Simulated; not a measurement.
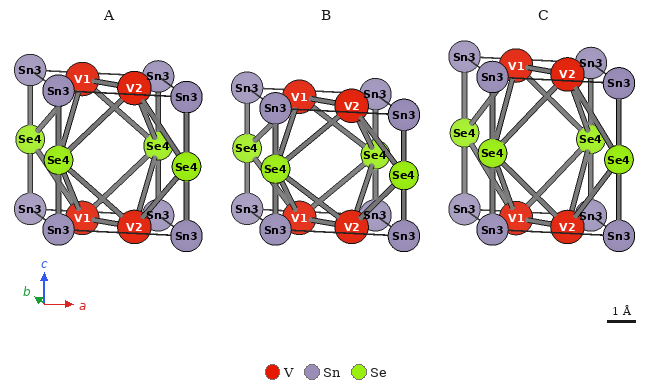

3 geometries from one relaxation of solid V2SnSe (a generated structure, set up in P6/mmm) (coarse preliminary run), in shuffled order. A ball-and-stick model of the cell of the calculation, seen slightly off an axis.

Method: DFT PBE, scalar-relativistic, plane waves, PAW. Settings: plane-wave cutoff 420 eV; k-point mesh 6 × 6 × 4; occupations gaussian; smearing width 0.1 eV; collinear spin; cell and atoms relaxed; force threshold 0.04 eV/Å; at most 70 steps.

Q: Order the frames from highest to lowest energy.

A: B, A, C. They are steps 0, 3, 10, at +860 meV per atom, +108 meV per atom relative to the last. After 8 accepted moves (10 points after the start) the energy has fallen by 860 meV per atom. All forces vanish by symmetry, so only the cell relaxes. Pressure: 23.75 GPa at the start and 0.01 GPa at the end. At 2 points the geometry stayed and the basis and grid were re-selected for the new cell (energy shift of 23.3 meV per atom at most each time). The atoms keep their places relative to the cell (all moves are under 0.005 Å). The drawn cell changes as follows: a = b 4.832 → 4.758 Å (−1.5 %), c 4.395 → 5.534 Å (+25.9 %); the volume changes by +22.1 %. Among the contacts that change: Sn3–Se4 2.198 → 2.767 Å, V1–Se4 3.551 → 3.899 Å, V1–Sn3 2.790 → 2.747 Å, V1–V2 2.790 → 2.747 Å. The space group stays P6/mmm (No. 191). The run took 3 min on 1 thread of Intel(R) Xeon(R) Processor @ 2.70GHz, with other jobs on the host, peak memory 0.52 GiB.
